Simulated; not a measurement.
## Geometry relaxation, with input and output: Ir (part 1 of 2)

Ir (I4₁/amd, 2 atoms in the cell), computed with DFT, PBEsol, plane waves, PAW, no spin polarisation.

Figures and captions count atoms from 1; the log counts them from 0 in places.

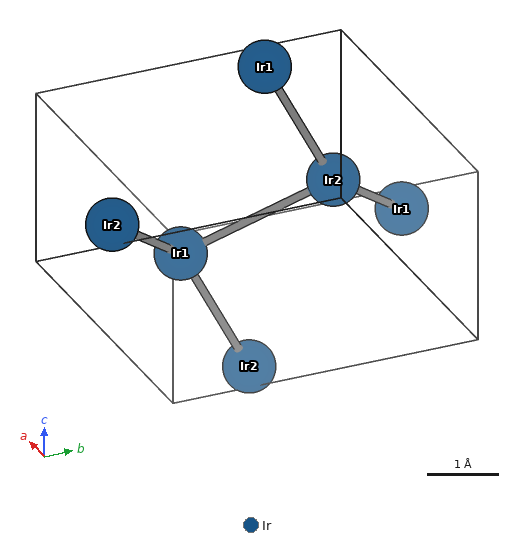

The input geometry (ball-and-stick view of the cell 2 times as large as that of the calculation, set on its symmetry axes, seen at an oblique angle; atoms are numbered from 1 in the order of the input). An atom can appear more than once, as a periodic image. Near neighbours in the periodic cell (some may lie outside the picture): Ir has 6 Ir at 2.45 to 2.68 Å.

**The input**
```yaml
crystal:
  lattice:
    - [-2.3598111196, 2.3598111196, 1.339586482]
    - [2.3598111196, -2.3598111196, 1.339586482]
    - [2.3598111196, 2.3598111196, -1.339586482]
  atoms:
    - { symbol: Ir, position: [-0.375, -0.125, -0.25] }
    - { symbol: Ir, position: [0.375, 0.125, 0.25] }
kpoints:
  mp_grid: { grid: [18, 18, 18] }
scf:
  occupations: { method: fermi_dirac, width: 0.05 }
hamiltonian:
  xc: pbesol
  pseudopotentials: { kind: paw }
output:
  forces: true
  stress: true
  write_density: true
  write_potential: true
  elf: true
  volumetric_format: npy
relax:
  f_tol: 0.005
  max_steps: 30
  cell: { stress_tol: 0.04, fix: [volume] }
```

Run on 1 thread of Arm Neoverse V2, 112 GiB of memory available, shared host.

Launched with:
```bash
dft run input.yaml --threads 1 --pin off --max-ram 2048MiB --backend cpu --events-out ev --progress --plain --runs-dir out
```

**Output**
```
Engine: dft, aarch64-unknown-linux-gnu
Pseudopotentials: kind: paw
Pseudopotential: Ir, paw, valence charge 17, recommended cutoff 420 eV (normal), Ir.paw
Functional definition: PBEsol
  exchange = pbesol_x
  correlation = pbesol_c
Crystal: 2 atoms, lattice volume = 29.839 Å³
Basis set: ecut = 420 eV, 557 PW (Γ), exchange–correlation on 50×50×50 points (8 copies of the dense FFT grid, shifted against one another)
Bands: 21, of which v1, the nominal top of the filled ones, is band 17 counted from 1 (16 counted from 0)
Symmetry: 16 space group operations
Space group: I41/amd (ITA 141), of the structure as read, at distance tolerance 3.1e-5 Å
k-points: 480 of 5832
Non-local potential: Ir, projectors of the file, l = 0: 3, l = 1: 2, l = 2: 2, l = 3: 1
PAW form: soft (Blöchl's): semilocal exchange-correlation on the pseudo side does not see the compensation charge
PAW frozen core: Ir, regenerated for the run's functional, and the local potential with it (the file was generated under x = pbe(κ = 0.804, μ = 0.2195149727645171), c = pbe(β = 0.06672455060314922))
PAW one-centre angular grid: Ir, 590 points (default); XC on 64 Gauss nodes
Initial density: superposition of atomic densities (neutral atoms: chi_scale 0, normalization atom), corrected by the library's trained network
Initial wavefunctions: pseudopotential atomic-orbital guess
Functional: x = pbesol(κ = 0.804, μ = 0.12345679012345678), c = pbesol(β = 0.046)
SCF iter   1: F=—  HF=-23596.493774 eV  |F-HF|=—  |Δ(HF+E_count)|=         —  Δρ=8.15e-3  dr2=1.06e-2  ethr=1.77e-3  ⟨swp⟩=4.9  Hψ=39150  notcnv=0
preconditioner: auto → Kerker (q_TF=auto, 2.788 Å⁻¹)  [metal: Δε(μ)=0.000 eV  Ē_g=7.698 eV  σ=0.050 eV  W_gap=0.00  n_scr=16 (ndim 8)  ℏωp=28.8 eV  f_vac=0.000  D(μ)=1.87/eV (n_scr^D=16)]
SCF iter   2: F=—  HF=-23596.492703 eV  |F-HF|=—  |Δ(HF+E_count)|=   1.07e-3  Δρ=4.51e-3  dr2=3.03e-3  ethr=3.13e-5  ⟨swp⟩=2.4  Hψ=17316  notcnv=0
SCF iter   3: F=—  HF=-23596.492077 eV  |F-HF|=—  |Δ(HF+E_count)|=   6.26e-4  Δρ=5.55e-4  dr2=4.72e-5  ethr=8.92e-6  ⟨swp⟩=2.0  Hψ=14190  notcnv=0
SCF iter   4: F=—  HF=-23596.492076 eV  |F-HF|=—  |Δ(HF+E_count)|=   8.93e-7  Δρ=1.12e-4  dr2=3.05e-6  ethr=1.39e-7  ⟨swp⟩=1.8  Hψ=13594  notcnv=0
SCF iter   5: F=—  HF=-23596.492075 eV  |F-HF|=—  |Δ(HF+E_count)|=   3.31e-7  Δρ=2.75e-5  dr2=1.20e-7  ethr=8.96e-9  ⟨swp⟩=2.1  Hψ=14428  notcnv=0
SCF iter   6: F=-23596.492075 eV  HF=-23596.492075 eV  |F-HF|=4.18e-10  |Δ(HF+E_count)|=   5.70e-9  Δρ=5.69e-6  dr2=4.47e-9  ethr=2.94e-10  ⟨swp⟩=7.0  Hψ=52392  notcnv=0
SCF 1 converged in 6 iterations: F = -23596.492075 eV  dr2 = 4.47e-9
  greatest PAW one-centre occupation: 1.000 electrons in one spin orbital (limit 2), on the Ir atom at site 1 (counted from 0), in its partial waves of l = 0
relax step   1: F+E_penalty+E_count = -23596.49207540 eV  Δ(F+E_penalty+E_count) = +0.000e0 eV  max|allowed force component| = 1.388e-17 eV/Å  Δτ_max = 0.0000 Å  P = +17.354 GPa  Ω = 29.839 Å³  fix = [volume]  reactions: volume +17.354 GPa  (6 SCF iters, dr2 threshold 1.00e-7 eV, accepted)
Basis set: ecut = 420 eV, 581 PW (Γ), exchange–correlation on 50×50×50 points (8 copies of the dense FFT grid, shifted against one another)
Initial density: handed on by an earlier stage of this run
Initial wavefunctions: those handed on with the density
iter 1 solved again at ethr=9.53e-7 eV; its pass at ethr=3.10e-3 eV (dr2=3.24e-4 eV) is discarded
SCF iter   1: F=—  HF=-23596.493468 eV  |F-HF|=—  |Δ(HF+E_count)|=         —  Δρ=1.26e-3  dr2=2.97e-4  ethr=9.53e-7  ⟨swp⟩=2.0  Hψ=59040  notcnv=0
preconditioner: auto → Kerker (q_TF=auto, 2.788 Å⁻¹)  [metal: Δε(μ)=0.006 eV  Ē_g=7.680 eV  σ=0.050 eV  W_gap=0.03  n_scr=16 (ndim 8)  ℏωp=28.8 eV  f_vac=0.000  D(μ)=1.91/eV (n_scr^D=16)]
SCF iter   2: F=—  HF=-23596.493410 eV  |F-HF|=—  |Δ(HF+E_count)|=   5.75e-5  Δρ=7.50e-4  dr2=1.11e-4  ethr=8.74e-7  ⟨swp⟩=1.0  Hψ=10080  notcnv=0
SCF iter   3: F=—  HF=-23596.493373 eV  |F-HF|=—  |Δ(HF+E_count)|=   3.68e-5  Δρ=9.00e-5  dr2=1.14e-6  ethr=3.28e-7  ⟨swp⟩=2.5  Hψ=14646  notcnv=0
iter 4 did not close the SCF: its close was put off for the readings that it lacked (scf_convergence_deferred on its scf_iter line)
SCF iter   4: F=-23596.493373 eV  HF=-23596.493373 eV  |F-HF|=6.09e-9  |Δ(HF+E_count)|=   3.96e-8  Δρ=1.26e-5  dr2=3.04e-8  ethr=3.36e-9  ⟨swp⟩=1.9  Hψ=14419  notcnv=0
iter 5 did not close the SCF: its close was put off for the readings that it lacked (scf_convergence_deferred on its scf_iter line)
SCF iter   5: F=-23596.493373 eV  HF=-23596.493373 eV  |F-HF|=1.16e-10  |Δ(HF+E_count)|=   1.44e-9  Δρ=2.80e-6  dr2=1.23e-9  ethr=8.95e-11  ⟨swp⟩=2.4  Hψ=16475  notcnv=0
SCF iter   6: F=-23596.493373 eV  HF=-23596.493373 eV  |F-HF|=0.00e0  |Δ(HF+E_count)|=  2.91e-11  Δρ=4.58e-7  dr2=3.67e-11  ethr=3.63e-12  ⟨swp⟩=4.8  Hψ=48224  notcnv=0
SCF 2 converged in 6 iterations: F = -23596.493373 eV  dr2 = 3.67e-11
relax step   2: F+E_penalty+E_count = -23596.49337324 eV  Δ(F+E_penalty+E_count) = -1.298e-3 eV  max|allowed force component| = 3.469e-17 eV/Å  Δτ_max = 0.0000 Å  P = +16.821 GPa  Ω = 29.839 Å³  energy of the carried Pulay correction = -5.044e-6 eV  fix = [volume]  reactions: volume +16.821 GPa  (6 SCF iters, dr2 threshold 2.00e-7 eV, accepted)
iter 1 solved again at ethr=9.72e-8 eV; its pass at ethr=3.10e-3 eV (dr2=3.31e-5 eV) is discarded
SCF iter   1: F=—  HF=-23596.494379 eV  |F-HF|=—  |Δ(HF+E_count)|=         —  Δρ=5.12e-4  dr2=4.80e-5  ethr=9.72e-8  ⟨swp⟩=3.0  Hψ=56675  notcnv=0
preconditioner: auto → Kerker (q_TF=auto, 2.788 Å⁻¹)  [metal: Δε(μ)=0.009 eV  Ē_g=7.686 eV  σ=0.050 eV  W_gap=0.05  n_scr=16 (ndim 8)  ℏωp=28.8 eV  f_vac=0.000  D(μ)=1.89/eV (n_scr^D=16)]
SCF iter   2: F=—  HF=-23596.494370 eV  |F-HF|=—  |Δ(HF+E_count)|=   9.50e-6  Δρ=3.04e-4  dr2=1.79e-5  ethr=9.72e-8  ⟨swp⟩=1.0  Hψ=10080  notcnv=0
iter 3 did not close the SCF: its close was put off for the readings that it lacked (scf_convergence_deferred on its scf_iter line)
SCF iter   3: F=-23596.494364 eV  HF=-23596.494364 eV  |F-HF|=4.08e-8  |Δ(HF+E_count)|=   5.81e-6  Δρ=3.56e-5  dr2=1.92e-7  ethr=5.28e-8  ⟨swp⟩=2.5  Hψ=14617  notcnv=0
iter 4 did not close the SCF: its close was put off for the readings that it lacked (scf_convergence_deferred on its scf_iter line)
SCF iter   4: F=-23596.494364 eV  HF=-23596.494364 eV  |F-HF|=2.98e-10  |Δ(HF+E_count)|=   2.19e-8  Δρ=4.82e-6  dr2=3.83e-9  ethr=5.66e-10  ⟨swp⟩=2.1  Hψ=15855  notcnv=0
iter 5 did not close the SCF: its close was put off for the readings that it lacked (scf_convergence_deferred on its scf_iter line)
SCF iter   5: F=-23596.494364 eV  HF=-23596.494364 eV  |F-HF|=1.82e-11  |Δ(HF+E_count)|=  1.82e-11  Δρ=9.96e-7  dr2=1.58e-10  ethr=1.13e-11  ⟨swp⟩=1.5  Hψ=12563  notcnv=0
SCF iter   6: F=-23596.494364 eV  HF=-23596.494364 eV  |F-HF|=3.64e-12  |Δ(HF+E_count)|=  7.28e-12  Δρ=1.68e-7  dr2=5.04e-12  ethr=1.00e-12  ⟨swp⟩=4.1  Hψ=43156  notcnv=0
SCF 3 converged in 6 iterations: F = -23596.494364 eV  dr2 = 5.04e-12
relax step   3: F+E_penalty+E_count = -23596.49436415 eV  Δ(F+E_penalty+E_count) = -9.909e-4 eV  max|allowed force component| = 1.388e-17 eV/Å  Δτ_max = 0.0000 Å  P = +17.007 GPa  Ω = 29.839 Å³  energy of the carried Pulay correction = -3.029e-6 eV  fix = [volume]  reactions: volume +17.007 GPa  (6 SCF iters, dr2 threshold 2.00e-7 eV, accepted)
Initial wavefunctions: pseudopotential atomic-orbital guess (no wavefunctions were taken with the density)
iter 1 solved again at ethr=3.14e-8 eV; its pass at ethr=3.10e-3 eV (dr2=1.07e-5 eV) is discarded
SCF iter   1: F=—  HF=-23596.494364 eV  |F-HF|=—  |Δ(HF+E_count)|=         —  Δρ=1.05e-4  dr2=7.90e-8  ethr=3.14e-8  ⟨swp⟩=3.0  Hψ=66382  notcnv=0
preconditioner: auto → Kerker (q_TF=auto, 2.788 Å⁻¹)  [metal: Δε(μ)=0.009 eV  Ē_g=7.686 eV  σ=0.050 eV  W_gap=0.04  n_scr=16 (ndim 8)  ℏωp=28.8 eV  f_vac=0.000  D(μ)=1.89/eV (n_scr^D=16)]
SCF iter   2: F=—  HF=-23596.494364 eV  |F-HF|=—  |Δ(HF+E_count)|=   5.06e-7  Δρ=5.35e-5  dr2=2.00e-8  ethr=2.32e-10  ⟨swp⟩=2.2  Hψ=14202  notcnv=0
SCF iter   3: F=—  HF=-23596.494365 eV  |F-HF|=—  |Δ(HF+E_count)|=   4.16e-7  Δρ=8.09e-7  dr2=5.41e-11  ethr=5.88e-11  ⟨swp⟩=1.0  Hψ=10080  notcnv=0
iter 4 did not close the SCF: its close was put off for the readings that it lacked (scf_convergence_deferred on its scf_iter line)
SCF iter   4: F=-23596.494365 eV  HF=-23596.494365 eV  |F-HF|=7.28e-12  |Δ(HF+E_count)|=  4.00e-11  Δρ=1.23e-7  dr2=1.34e-12  ethr=1.00e-12  ⟨swp⟩=1.1  Hψ=10344  notcnv=0
iter 5 did not close the SCF: its close was put off for the readings that it lacked (scf_convergence_deferred on its scf_iter line)
SCF iter   5: F=-23596.494365 eV  HF=-23596.494365 eV  |F-HF|=0.00e0  |Δ(HF+E_count)|=  7.28e-12  Δρ=2.81e-8  dr2=1.50e-13  ethr=1.00e-12  ⟨swp⟩=1.0  Hψ=10080  notcnv=0
iter 6 did not close the SCF: its close was put off for the readings that it lacked (scf_convergence_deferred on its scf_iter line)
SCF iter   6: F=-23596.494365 eV  HF=-23596.494365 eV  |F-HF|=7.28e-12  |Δ(HF+E_count)|=  3.64e-12  Δρ=6.12e-9  dr2=6.01e-15  ethr=1.00e-12  ⟨swp⟩=1.0  Hψ=10080  notcnv=0
iter 7 did not close the SCF: its close was put off for the readings that it lacked (scf_convergence_deferred on its scf_iter line)
SCF iter   7: F=-23596.494365 eV  HF=-23596.494365 eV  |F-HF|=2.18e-11  |Δ(HF+E_count)|=  1.09e-11  Δρ=1.11e-9  dr2=2.98e-16  ethr=1.00e-12  ⟨swp⟩=1.0  Hψ=10080  notcnv=0
SCF iter   8: F=-23596.494365 eV  HF=-23596.494365 eV  |F-HF|=0.00e0  |Δ(HF+E_count)|=  7.28e-12  Δρ=2.24e-10  dr2=1.16e-17  ethr=1.00e-12  ⟨swp⟩=2.0  Hψ=25658  notcnv=0
SCF 4 converged in 8 iterations: F = -23596.494365 eV  dr2 = 1.16e-17
relax step   4: F+E_penalty+E_count = -23596.49436453 eV  Δ(F+E_penalty+E_count) = -3.805e-7 eV  max|allowed force component| = 1.388e-17 eV/Å  Δτ_max = 0.0000 Å  P = +17.007 GPa  Ω = 29.839 Å³  fix = [volume]  reactions: volume +17.007 GPa  stress off target by 1.99e-2 GPa on what of the cell is left free  SCF on the basis re-selected at this cell (its energy is not comparable with the rows above)  (8 SCF iters)
```

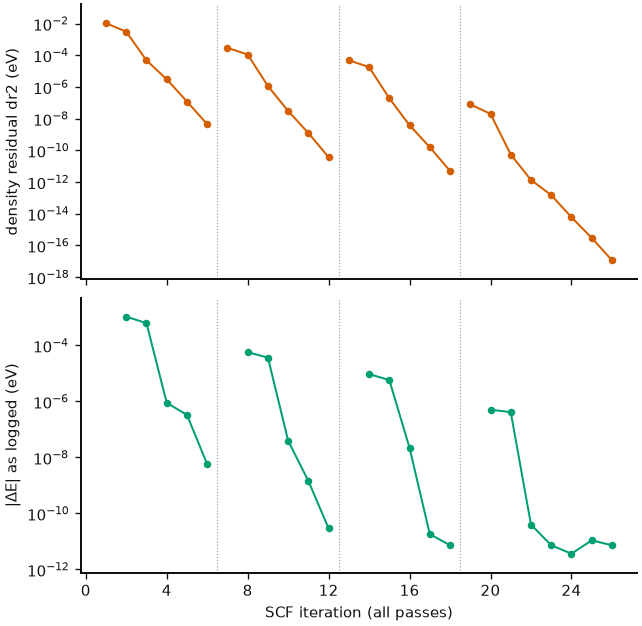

Convergence of the self-consistent field: density residual dr2 and size of the energy change against the SCF iteration. The dotted lines part the SCF passes of the relaxation: geometry steps, rejected trials and re-solves on a re-selected basis. The passes take 6, 6, 6 and 8 iterations.

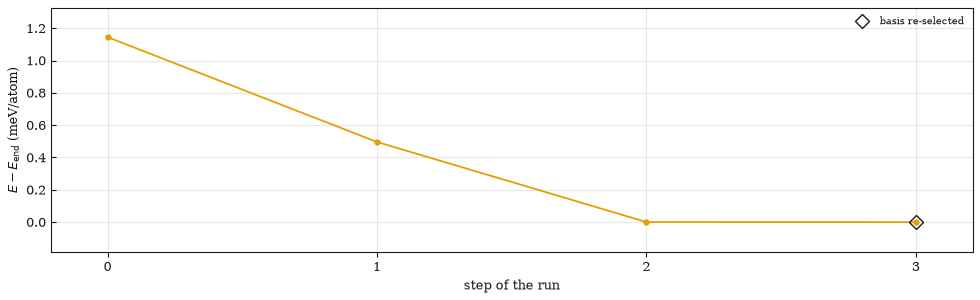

Progress of the relaxation, step by step (the first geometry is step 0 here and step 1 in the log).

Run time: the run behind this (2 atoms in its input) took 52 s (wall time) on one thread of Arm Neoverse V2. The machine was shared, and the program was a development build.
